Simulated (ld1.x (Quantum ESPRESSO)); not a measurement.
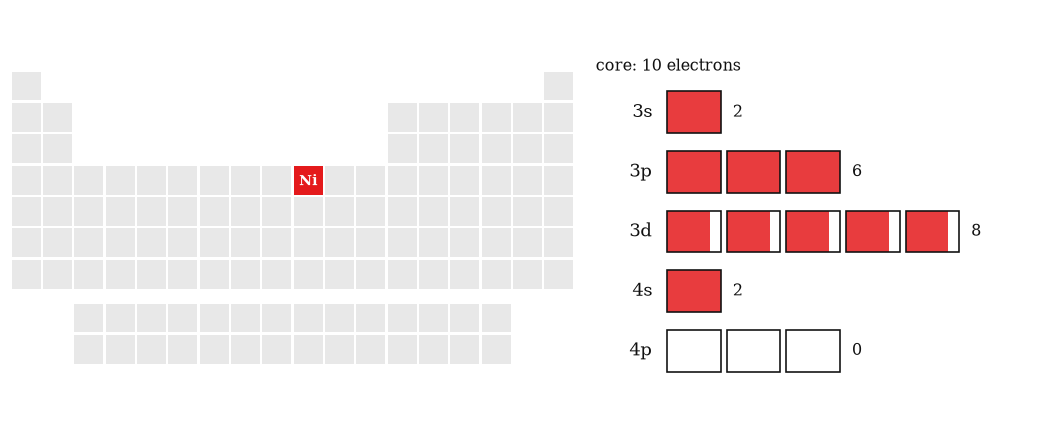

Left, the place of nickel in the periodic table; right, the valence shells of the reference configuration: a box for each of the 2l + 1 orbitals, shaded by the share of the shell that is filled, with the electron count at the right.

Pseudopotential generation for Ni (part 1 of 2)

- system: nickel (Ni, Z = 28), core [Ne], reference valence 3s2 3p6 3d8 4s2 4p0, valence charge 18.
- method: RRKJ potential, PBEsol, scalar-relativistic, made with ld1.x (Quantum ESPRESSO) 7.5

**Input**
```
 &input
   title='Ni', zed=28., rel=1, dft='PBESOL', iswitch=3,
   config='[Ar] 3d8 4s2 4p0',
   nld=3, rlderiv=1.60, eminld=-10.0, emaxld=5.0, deld=0.04
 /
 &inputp
   pseudotype=2, tm=.false., lloc=1,
   nlcc=.true., rcore=0.90,
   file_pseudopw='Ni.UPF', file_wfcaegen='ae.wfc', file_wfcncgen='nc.wfc', file_beta='beta', file_chi='chi'
 /
3
3S  1  0   2.00   0.00  1.30  1.30  0.0
3D  3  2   8.00   0.00  1.45  1.45  0.0
3P  2  1   6.00   0.00  1.10  1.10  0.0
 &test
   configts(1)='3s2 3p6 3d8 4s2 4p0'
 /
```

**Input of the test run**
```
 &input
   title='Ni', zed=28., rel=1, dft='PBESOL', iswitch=2,
   config='[Ar] 3d8 4s2 4p0'
 /
 &test
   file_pseudo='Ni.UPF', nconf=8,
   configts(1)='3s2 3p6 3d8 4s2 4p0',
   configts(2)='3s2 3p6 3d8 4s1 4p0',
   configts(3)='3s2 3p6 3d8 4s0 4p0',
   configts(4)='3s2 3p6 3d7 4s0 4p0',
   configts(5)='3s2 3p6 3d8 4s1 4p1',
   configts(6)='3s2 3p6 3d6 4s0 4p0',
   configts(7)='3s2 3p6 3d8.5 4s1.5 4p0',
   configts(8)='3s2 3p6 3d7 4s2 4p0'
 /
```

Hardware: 1 CPU thread, shared host.

Command:
```bash
ld1.x < Ni.in > Ni.out
```

**Log**
```
     Program LD1 v.7.5
     --------------------------- All-electron run ----------------------------

     Ni
     scalar relativistic calculation

     atomic number is 28.00
     dft =PBESOL   lsd =0 sic =0 latt =0  beta=0.20 tr2=1.0E-14
     Exchange-correlation= PBESOL
                           (   1   4  10   8   0   0   0)
     mesh =1195 r(mesh) =  98.77016 a.u. xmin = -7.00 dx = 0.01250
     1 Ry =  13.60569312 eV, c = 137.03599908

     n l     nl                  e(Ry)          e(Ha)          e(eV)
     1 0     1S 1( 2.00)      -603.0081      -301.5041     -8204.3437
     2 0     2S 1( 2.00)       -72.0919       -36.0459      -980.8602
     2 1     2P 1( 6.00)       -62.0452       -31.0226      -844.1684
     3 0     3S 1( 2.00)        -8.1420        -4.0710      -110.7772
     3 1     3P 1( 6.00)        -5.2371        -2.6186       -71.2545
     3 2     3D 1( 8.00)        -0.6542        -0.3271        -8.9004
     4 0     4S 1( 2.00)        -0.4162        -0.2081        -5.6621
     4 1     4P 1( 0.00)        -0.0876        -0.0438        -1.1922

     final scf error:  5.1E-15 reached in  39 iterations

     Etot =   -3038.473244 Ry,   -1519.236622 Ha,  -41340.534517 eV

     Ekin =    3080.334450 Ry,    1540.167225 Ha,   41910.085242 eV
     Encl =   -7295.645835 Ry,   -3647.822917 Ha,  -99262.318363 eV
     Eh   =    1300.641018 Ry,     650.320509 Ha,   17696.122551 eV
     Exc  =    -123.802877 Ry,     -61.901438 Ha,   -1684.423945 eV

     normalization and overlap integrals

     s(1S/1S) =  1.000000  <r> =   0.0541  <r2> =    0.0039  r(max) =   0.0353
     s(2S/2S) =  1.000000  <r> =   0.2451  <r2> =    0.0709  r(max) =   0.2055
     s(2P/2P) =  1.000000  <r> =   0.2154  <r2> =    0.0570  r(max) =   0.1641
     s(3S/3S) =  1.000000  <r> =   0.7406  <r2> =    0.6339  r(max) =   0.6410
     s(3P/3P) =  1.000000  <r> =   0.7790  <r2> =    0.7171  r(max) =   0.6491
     s(3D/3D) =  1.000000  <r> =   1.0113  <r2> =    1.3894  r(max) =   0.6252
     s(4S/4S) =  1.000000  <r> =   2.7945  <r2> =    9.1358  r(max) =   2.2374
     s(4P/4P) =  1.000000  <r> =   4.3319  <r2> =   22.9842  r(max) =   3.1355

     ------------------------ End of All-electron run ------------------------

     --------------------- Generating NC pseudopotential ---------------------

      Generating local pot.: lloc=1, matching radius rcloc =   1.1000

      Computing core charge for nlcc:

       r > 0.91 : true rho core
       r < 0.91 : rho core = a sin(br)/r    a=   0.03  b=   3.25

      Integrated core pseudo-charge :   1.95

      Wfc   3S  rcut= 1.307  Estimated cut-off energy=       78.91 Ry
      This function has    0 nodes for 0 < r <    1.307

      Wfc   3D  rcut= 1.445  Estimated cut-off energy=      112.56 Ry
      This function has    0 nodes for 0 < r <    1.445

     ------------------- End of pseudopotential generation -------------------

     --------------------------- All-electron run ----------------------------

     Ni
     scalar relativistic calculation

     atomic number is 28.00
     dft =PBESOL   lsd =0 sic =0 latt =0  beta=0.20 tr2=1.0E-14
     Exchange-correlation= PBESOL
                           (   1   4  10   8   0   0   0)
     mesh =1195 r(mesh) =  98.77016 a.u. xmin = -7.00 dx = 0.01250
     1 Ry =  13.60569312 eV, c = 137.03599908

     n l     nl                  e(Ry)          e(Ha)          e(eV)
     1 0     1S 1( 2.00)      -603.0081      -301.5041     -8204.3437
     2 0     2S 1( 2.00)       -72.0919       -36.0459      -980.8602
     2 1     2P 1( 6.00)       -62.0452       -31.0226      -844.1684
     3 0     3S 1( 2.00)        -8.1420        -4.0710      -110.7772
     3 1     3P 1( 6.00)        -5.2371        -2.6186       -71.2545
     3 2     3D 1( 8.00)        -0.6542        -0.3271        -8.9004
     4 0     4S 1( 2.00)        -0.4162        -0.2081        -5.6621
     4 1     4P 1( 0.00)        -0.0876        -0.0438        -1.1922

     final scf error:  5.1E-15 reached in  39 iterations

     Etot =   -3038.473244 Ry,   -1519.236622 Ha,  -41340.534517 eV

     Ekin =    3080.334450 Ry,    1540.167225 Ha,   41910.085242 eV
     Encl =   -7295.645835 Ry,   -3647.822917 Ha,  -99262.318363 eV
     Eh   =    1300.641018 Ry,     650.320509 Ha,   17696.122551 eV
     Exc  =    -123.802877 Ry,     -61.901438 Ha,   -1684.423945 eV

     normalization and overlap integrals

     s(1S/1S) =  1.000000  <r> =   0.0541  <r2> =    0.0039  r(max) =   0.0353
     s(2S/2S) =  1.000000  <r> =   0.2451  <r2> =    0.0709  r(max) =   0.2055
     s(2P/2P) =  1.000000  <r> =   0.2154  <r2> =    0.0570  r(max) =   0.1641
     s(3S/3S) =  1.000000  <r> =   0.7406  <r2> =    0.6339  r(max) =   0.6410
     s(3P/3P) =  1.000000  <r> =   0.7790  <r2> =    0.7171  r(max) =   0.6491
     s(3D/3D) =  1.000000  <r> =   1.0113  <r2> =    1.3894  r(max) =   0.6252
     s(4S/4S) =  1.000000  <r> =   2.7945  <r2> =    9.1358  r(max) =   2.2374
     s(4P/4P) =  1.000000  <r> =   4.3319  <r2> =   22.9842  r(max) =   3.1355

     ------------------------ End of All-electron run ------------------------

     Computing logarithmic derivative in   1.60651
     Computing logarithmic derivative in   1.60651
     Computing the partial wave expansion
     R is outside the sphere for l=    0 j= 0.00
       no projector for channel:   1
     R is outside the sphere for l=    2 j= 0.00

     ---------------------- Testing the pseudopotential ----------------------

     Ni
     scalar relativistic calculation

     atomic number is 28.00   valence charge is 18.00
     dft =PBESOL   lsd =0 sic =0 latt =0  beta=0.20 tr2=1.0E-14
     mesh =1195 r(mesh) =  98.77016 xmin = -7.00 dx = 0.01250

     n l     nl             e AE (Ry)        e PS (Ry)    De AE-PS (Ry)
     1 0     3S   1( 2.00)       -8.14198       -8.14197       -0.00001
     2 1     3P   1( 6.00)       -5.23711       -5.23714        0.00003
     3 2     3D   1( 8.00)       -0.65417       -0.65417        0.00000
     2 0     4S   1( 2.00)       -0.41616       -0.46368        0.04752  !
     3 1     4P   1( 0.00)       -0.08762       -0.08884        0.00121

     eps = 4.7E-15  iter = 24

     Etot =   -3038.473244 Ry,   -1519.236622 Ha,  -41340.534517 eV
     Etotps =  -333.385150 Ry,    -166.692575 Ha,   -4535.936042 eV

     Ekin =     164.235860 Ry,      82.117930 Ha,    2234.542708 eV
     Encl =    -740.291403 Ry,    -370.145701 Ha,  -10072.177650 eV
     Ehrt =     288.511602 Ry,     144.255801 Ha,    3925.400315 eV
     Ecxc =     -33.099654 Ry,     -16.549827 Ha,    -450.343735 eV
     (Ecc =      -0.689309 Ry,      -0.344654 Ha,      -9.378521 eV)
     Epseu=     -12.741554 Ry,      -6.370777 Ha,    -173.357679 eV

     ---------------------- End of pseudopotential test ----------------------
```

**Output of the test run (extracts)**
```
     ---------------------- Testing the pseudopotential ----------------------

     Ni
     scalar relativistic calculation

     atomic number is 28.00   valence charge is 18.00
     dft =PBESOL   lsd =0 sic =0 latt =0  beta=0.20 tr2=1.0E-14
     mesh =1195 r(mesh) =  98.77016 xmin = -7.00 dx = 0.01250

     n l     nl             e AE (Ry)        e PS (Ry)    De AE-PS (Ry)
     1 0     3S   1( 2.00)       -8.14198       -8.14197       -0.00001
     2 1     3P   1( 6.00)       -5.23711       -5.23714        0.00003
     3 2     3D   1( 8.00)       -0.65417       -0.65417        0.00000
     2 0     4S   1( 2.00)       -0.41616       -0.46368        0.04752  !
     3 1     4P   1( 0.00)       -0.08762       -0.08884        0.00121

     eps = 9.7E-15  iter = 29

     Etot =   -3038.473244 Ry,   -1519.236622 Ha,  -41340.534517 eV
     Etotps =  -333.385150 Ry,    -166.692575 Ha,   -4535.936039 eV

     Ekin =     164.235860 Ry,      82.117930 Ha,    2234.542712 eV
     Encl =    -740.291403 Ry,    -370.145701 Ha,  -10072.177651 eV
     Ehrt =     288.511602 Ry,     144.255801 Ha,    3925.400314 eV
     Ecxc =     -33.099654 Ry,     -16.549827 Ha,    -450.343735 eV
     (Ecc =      -0.689309 Ry,      -0.344654 Ha,      -9.378521 eV)
     Epseu=     -12.741554 Ry,      -6.370777 Ha,    -173.357679 eV

     ---------------------- End of pseudopotential test ----------------------

     ---------------------- Testing the pseudopotential ----------------------

     Ni
     scalar relativistic calculation

     atomic number is 28.00   valence charge is 18.00
     dft =PBESOL   lsd =0 sic =0 latt =0  beta=0.20 tr2=1.0E-14
     mesh =1195 r(mesh) =  98.77016 xmin = -7.00 dx = 0.01250

     n l     nl             e AE (Ry)        e PS (Ry)    De AE-PS (Ry)
     1 0     3S   1( 2.00)       -8.81180       -8.86537        0.05357  !
     2 1     3P   1( 6.00)       -5.90798       -5.95945        0.05148  !
     3 2     3D   1( 8.00)       -1.31961       -1.36813        0.04852  !
     2 0     4S   1( 1.00)       -0.96845       -1.07432        0.10587  !
     3 1     4P   1( 0.00)       -0.55314       -0.59837        0.04523  !

     eps = 4.3E-15  iter = 24

     Etot =   -3037.787020 Ry,   -1518.893510 Ha,  -41331.197968 eV
     Etotps =  -332.623518 Ry,    -166.311759 Ha,   -4525.573507 eV
     dEtot_ae =       0.686224 Ry
     dEtot_ps =       0.761632 Ry,   Delta E=      -0.075408 Ry

     Ekin =     164.744453 Ry,      82.372227 Ha,    2241.462478 eV
     Encl =    -727.363367 Ry,    -363.681683 Ha,   -9896.282757 eV
     Ehrt =     276.023938 Ry,     138.011969 Ha,    3755.496994 eV
     Ecxc =     -32.582073 Ry,     -16.291036 Ha,    -443.301680 eV
     (Ecc =      -0.689309 Ry,      -0.344654 Ha,      -9.378521 eV)
     Epseu=     -13.446470 Ry,      -6.723235 Ha,    -182.948542 eV

     ---------------------- End of pseudopotential test ----------------------

     ---------------------- Testing the pseudopotential ----------------------

     Ni
     scalar relativistic calculation

     atomic number is 28.00   valence charge is 18.00
     dft =PBESOL   lsd =0 sic =0 latt =0  beta=0.20 tr2=1.0E-14
     mesh =1195 r(mesh) =  98.77016 xmin = -7.00 dx = 0.01250

     n l     nl             e AE (Ry)        e PS (Ry)    De AE-PS (Ry)
     1 0     3S   1( 2.00)       -9.58546       -9.70346        0.11801  !
     2 1     3P   1( 6.00)       -6.68239       -6.79491        0.11252  !
     3 2     3D   1( 8.00)       -2.08291       -2.18833        0.10542  !
     2 0     4S   1( 0.00)       -1.57641       -1.75898        0.18257  !
     3 1     4P   1( 0.00)       -1.08772       -1.19958        0.11185  !

     eps = 6.8E-15  iter = 48

     Etot =   -3036.518386 Ry,   -1518.259193 Ha,  -41313.937317 eV
     Etotps =  -331.211981 Ry,    -165.605991 Ha,   -4506.368579 eV
     dEtot_ae =       1.954858 Ry
     dEtot_ps =       2.173168 Ry,   Delta E=      -0.218310 Ry

     Ekin =     165.271508 Ry,      82.635754 Ha,    2248.633424 eV
     Encl =    -712.316395 Ry,    -356.158198 Ha,   -9691.558283 eV
     Ehrt =     262.348959 Ry,     131.174480 Ha,    3569.439432 eV
     Ecxc =     -32.011462 Ry,     -16.005731 Ha,    -435.538131 eV
     (Ecc =      -0.689309 Ry,      -0.344654 Ha,      -9.378521 eV)
     Epseu=     -14.504591 Ry,      -7.252296 Ha,    -197.345021 eV

     ---------------------- End of pseudopotential test ----------------------

     ---------------------- Testing the pseudopotential ----------------------

     Ni
     scalar relativistic calculation

     atomic number is 28.00   valence charge is 18.00
     dft =PBESOL   lsd =0 sic =0 latt =0  beta=0.20 tr2=1.0E-14
     mesh =1195 r(mesh) =  98.77016 xmin = -7.00 dx = 0.01250

     n l     nl             e AE (Ry)        e PS (Ry)    De AE-PS (Ry)
     1 0     3S   1( 2.00)      -11.04312      -11.17739        0.13427  !
     2 1     3P   1( 6.00)       -8.12347       -8.25112        0.12765  !
     3 2     3D   1( 7.00)       -3.45662       -3.56488        0.10827  !
     2 0     4S   1( 0.00)       -2.43992       -2.68709        0.24718  !
     3 1     4P   1( 0.00)       -1.84973       -1.99131        0.14158  !

     eps = 6.8E-15  iter = 39

     Etot =   -3033.766837 Ry,   -1516.883419 Ha,  -41276.500594 eV
     Etotps =  -328.351506 Ry,    -164.175753 Ha,   -4467.449830 eV
     dEtot_ae =       4.706407 Ry
     dEtot_ps =       5.033644 Ry,   Delta E=      -0.327237 Ry

     Ekin =     160.237492 Ry,      80.118746 Ha,    2180.142144 eV
     Encl =    -684.650863 Ry,    -342.325432 Ha,   -9315.149544 eV
     Ehrt =     239.945417 Ry,     119.972708 Ha,    3264.623710 eV
     Ecxc =     -30.567574 Ry,     -15.283787 Ha,    -415.893033 eV
     (Ecc =      -0.689309 Ry,      -0.344654 Ha,      -9.378521 eV)
     Epseu=     -13.315978 Ry,      -6.657989 Ha,    -181.173106 eV

     ---------------------- End of pseudopotential test ----------------------

     ---------------------- Testing the pseudopotential ----------------------

     Ni
     scalar relativistic calculation

     atomic number is 28.00   valence charge is 18.00
     dft =PBESOL   lsd =0 sic =0 latt =0  beta=0.20 tr2=1.0E-14
     mesh =1195 r(mesh) =  98.77016 xmin = -7.00 dx = 0.01250

     n l     nl             e AE (Ry)        e PS (Ry)    De AE-PS (Ry)
     1 0     3S   1( 2.00)       -8.28720       -8.31274        0.02554  !
     2 1     3P   1( 6.00)       -5.38274       -5.40652        0.02379  !
     3 2     3D   1( 8.00)       -0.79571       -0.81634        0.02063  !
     2 0     4S   1( 1.00)       -0.50666       -0.56953        0.06287  !
     3 1     4P   1( 1.00)       -0.15516       -0.15825        0.00309

     eps = 7.5E-15  iter = 47

     Etot =   -3038.132919 Ry,   -1519.066460 Ha,  -41335.904168 eV
     Etotps =  -332.991472 Ry,    -166.495736 Ha,   -4530.579778 eV
     dEtot_ae =       0.340324 Ry
     dEtot_ps =       0.393678 Ry,   Delta E=      -0.053354 Ry

     Ekin =     164.963348 Ry,      82.481674 Ha,    2244.440687 eV
     Encl =    -737.224406 Ry,    -368.612203 Ha,  -10030.449029 eV
     Ehrt =     285.628679 Ry,     142.814339 Ha,    3886.176153 eV
     Ecxc =     -32.954078 Ry,     -16.477039 Ha,    -448.363078 eV
     (Ecc =      -0.689309 Ry,      -0.344654 Ha,      -9.378521 eV)
     Epseu=     -13.405014 Ry,      -6.702507 Ha,    -182.384511 eV

     ---------------------- End of pseudopotential test ----------------------
```

(Continued in part 2.) Outcome of the run: generated; the pseudo-atom misses its reference levels by up to 0.65 eV (4s, which has no pseudo-wave of its own).

Time and hardware: the calculation behind this took 2 s on one thread (processor not recorded).
